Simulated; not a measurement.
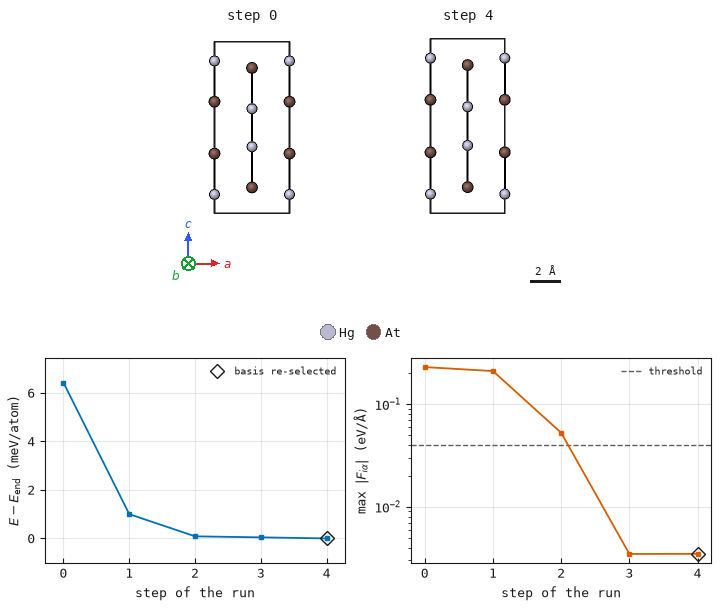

First and last geometry of a relaxation of a crystal of HgAt (built on the HgI-type type) (coarse preliminary run), with the history of the run. Style: ball-and-stick. Shown: the conventional cell (2 times the calculation's cell), along the b axis. Lengths and directions refer to the drawn axes.

Case: volume 38.459 Å^3/atom.

The calculation used an electronic-structure code, DFT PBEsol, scalar-relativistic, plane waves, PAW. (plane-wave cutoff 600 eV; k-point mesh 6 × 6 × 6; occupations gaussian; smearing width 0.05 eV; no spin polarisation; cell relaxed at fixed volume; force threshold 0.04 eV/Å; at most 40 steps)

What do the curves and the structures tell?

Answer. It converged. The largest moves relative to the cell, 0.013 Å, are those of At atoms. Largest moves by element: At 0.013 Å, Hg 0.001 Å. The drawn cell changes at constant volume: a = b 5.124 → 5.078 Å (−0.9 %), c 11.717 → 11.931 Å (+1.8 %). Near-neighbour distances that change, for instance: At–Hg 2.784 → 2.848 Å, Hg–Hg 2.598 → 2.645 Å. The space group stays I4/mmm (No. 139). The energy falls by 6.4 meV per atom in 3 accepted moves (4 points after the start). Largest force component: 0.23 eV/Å at the start, 0.0035 eV/Å at the end. Pressure: 0.11 GPa at the start and −0.93 GPa at the end. The SCF was repeated once at an unchanged geometry on a basis and grid sized afresh for the cell, which shifted the energy by less than 0.05 meV per atom at most.

Limits of the set-up: the cutoff lies below the recommended one.

Run time: the PBEsol fixed-volume relaxation behind this (4 atoms in its input) took 40 s on 4 threads (processor not recorded). The program was a development build.
